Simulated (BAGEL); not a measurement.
**HF/3-21G (density fitting with qzvpp-jkfit) run of GaH3 (SMILES [GaH3])**

Aim: the vertical singlet–triplet gap of GaH3 at HF/3-21G (density fitting with qzvpp-jkfit), from 2 runs. 

Program for the calculation: BAGEL 1.2.2.

8 further runs of the same task are left out: 4 that didn't finish, 4 set aside as unsound or not needed.

**1. The system as given**

GaH3 has 4 atoms, charge 0, and is taken as a singlet. SMILES: `[GaH3]`. Geometry: relaxed at PBE0-D4/def2-TZVP.

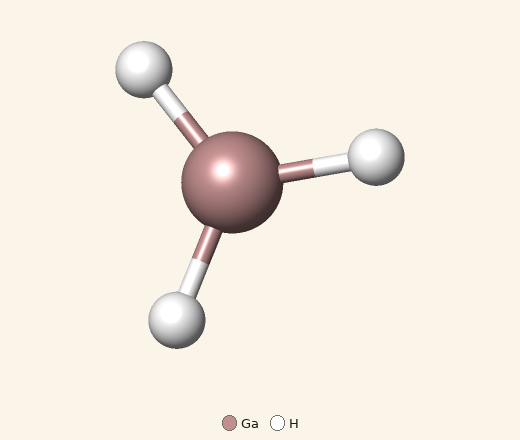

The structure, seen from a chosen angle (gallium pink, hydrogen white).

**2. The energy at HF/3-21G (density fitting with qzvpp-jkfit)**

Contents of input.json:

```json
{ "bagel" : [

{
  "title" : "molecule",
  "basis" : "3-21g",
  "df_basis" : "qzvpp-jkfit",
  "angstrom" : true,
  "geometry" : [
    { "atom" : "Ga", "xyz" : [       0.013400,      -0.014900,      -0.004600 ] },
    { "atom" : "H", "xyz" : [       1.252400,       0.343800,       0.887700 ] },
    { "atom" : "H", "xyz" : [      -0.552100,      -1.477800,      -0.009700 ] },
    { "atom" : "H", "xyz" : [      -0.658400,       1.088700,      -0.893700 ] }
  ]
},

{ "title" : "hf" },

{ "title" : "print", "file" : "orbitals.molden", "orbitals" : true }

]}
```

Launch:

```sh
BAGEL_NUM_THREADS=1 BAGEL input.json > input.out
```

The log of the run:

```text
* using 1 threads per process

  ===============================================================
  ===============================================================

  *** Geometry ***

  { "atom" : "Ga", "xyz" : [      0.025322,     -0.028157,     -0.008693 ] },
  { "atom" : "H", "xyz" : [      2.366693,      0.649688,      1.677510 ] },
  { "atom" : "H", "xyz" : [     -1.043318,     -2.792637,     -0.018330 ] },
  { "atom" : "H", "xyz" : [     -1.244196,      2.057345,     -1.688848 ] },

  Number of auxiliary basis functions:      320

  Since a DF basis is specified, we compute 2- and 3-index integrals:
    o Being stored without compression. Storage requirement is 0.002 GB

  Number of basis functions:       28
  Number of electrons      :       34

    * METHOD: MOLECULE                             0.05

  *** RHF ***

  === Nuclear Repulsion ===
    31.9625584112

      * DIIS with orbital gradients will be used.

  === RHF iteration (3-21g) ===
      0      -1915.50975917          0.00761588           0.01
      1      -1915.52194840          0.00204917           0.01
      2      -1915.52300929          0.00007350           0.01
      3      -1915.52301178          0.00001080           0.01
      4      -1915.52301183          0.00000139           0.01
      5      -1915.52301183          0.00000011           0.01
      6      -1915.52301183          0.00000001           0.01
    * SCF iteration converged.

    * Permanent dipole moment:
           (    0.001155,    -0.000404,    -0.001262) a.u.

    * METHOD: HF                                   0.10

    * METHOD: PRINT                                0.00

  ===============================================================
```

Wall time 0.3 s (1 thread of Arm Neoverse V2, shared host); peak memory 0.083 GiB.

**3. The triplet at the same level**

Contents of input.json:

```json
{ "bagel": [

{
  "title": "molecule",
  "basis": "3-21g",
  "df_basis": "qzvpp-jkfit",
  "angstrom": true,
  "geometry": [
    { "atom": "Ga", "xyz": [    0.013400,   -0.014900,   -0.004600 ] },
    { "atom": "H", "xyz": [    1.252400,    0.343800,    0.887700 ] },
    { "atom": "H", "xyz": [   -0.552100,   -1.477800,   -0.009700 ] },
    { "atom": "H", "xyz": [   -0.658400,    1.088700,   -0.893700 ] }
  ]
},
{
  "title": "uhf",
  "nopen": 2
},
{
  "title": "print",
  "file": "orbitals.molden",
  "orbitals": true
}

]}
```

Launch:

```sh
BAGEL_NUM_THREADS=1 BAGEL input.json > input.out
```

The log of the run:

```text
* using 1 threads per process

  ===============================================================
  ===============================================================

  *** Geometry ***

  { "atom" : "Ga", "xyz" : [      0.025322,     -0.028157,     -0.008693 ] },
  { "atom" : "H", "xyz" : [      2.366693,      0.649688,      1.677510 ] },
  { "atom" : "H", "xyz" : [     -1.043318,     -2.792637,     -0.018330 ] },
  { "atom" : "H", "xyz" : [     -1.244196,      2.057345,     -1.688848 ] },

  Number of auxiliary basis functions:      320

  Since a DF basis is specified, we compute 2- and 3-index integrals:
    o Being stored without compression. Storage requirement is 0.002 GB

  Number of basis functions:       28
  Number of electrons      :       34

    * METHOD: MOLECULE                             0.05

  *** Open-shell HF ***

  === Nuclear Repulsion ===
    31.9625584112

      * DIIS with orbital gradients will be used.

  === UHF iteration (3-21g) ===
      0      -1915.30032605          0.02079635           0.01
      1      -1915.33043524          0.00742940           0.01
      2      -1915.33489839          0.00443741           0.01
      3      -1915.33705086          0.00206917           0.01
      4      -1915.33771677          0.00036593           0.01
      5      -1915.33783155          0.00014349           0.01
      6      -1915.33786311          0.00005722           0.01
      7      -1915.33787166          0.00002200           0.01
      8      -1915.33787281          0.00000910           0.01
      9      -1915.33787286          0.00000846           0.01
     10      -1915.33787288          0.00000822           0.01
     11      -1915.33787302          0.00000726           0.01
     12      -1915.33787328          0.00000535           0.01
     13      -1915.33787357          0.00000191           0.01
     14      -1915.33787360          0.00000069           0.01
     15      -1915.33787360          0.00000036           0.01
     16      -1915.33787360          0.00000020           0.01
     17      -1915.33787360          0.00000007           0.01
     18      -1915.33787360          0.00000004           0.01
     19      -1915.33787360          0.00000003           0.01
     20      -1915.33787360          0.00000003           0.01
     21      -1915.33787360          0.00000002           0.01
     22      -1915.33787360          0.00000001           0.01
    * SCF iteration converged.

    * S^2 (UHF) is 2.0057

    * Permanent dipole moment:
           (   -0.807442,    -0.233016,    -0.579003) a.u.

    * METHOD: UHF                                  0.34

    * METHOD: PRINT                                0.00

  ===============================================================
```

Wall time 0.54 s (1 thread of Arm Neoverse V2, shared host); peak memory 0.083 GiB.

**4. Outcome**

At HF/3-21G (density fitting with qzvpp-jkfit):

```
                                        quantity           value
                           singlet: total energy  -1915.52301 Eh
                          singlet: dipole moment          0.00 D
                            singlet: HOMO energy       -11.51 eV
                            singlet: LUMO energy         0.84 eV
                          singlet: HOMO–LUMO gap        12.35 eV
                           triplet: total energy  -1915.33787 Eh
                          triplet: dipole moment          2.59 D
                                   triplet: ⟨S²⟩           2.006
vertical energy of the triplet above the singlet        5.038 eV
```

In words: At this shape the triplet lies 5.04 eV (486 kJ/mol) above the singlet.
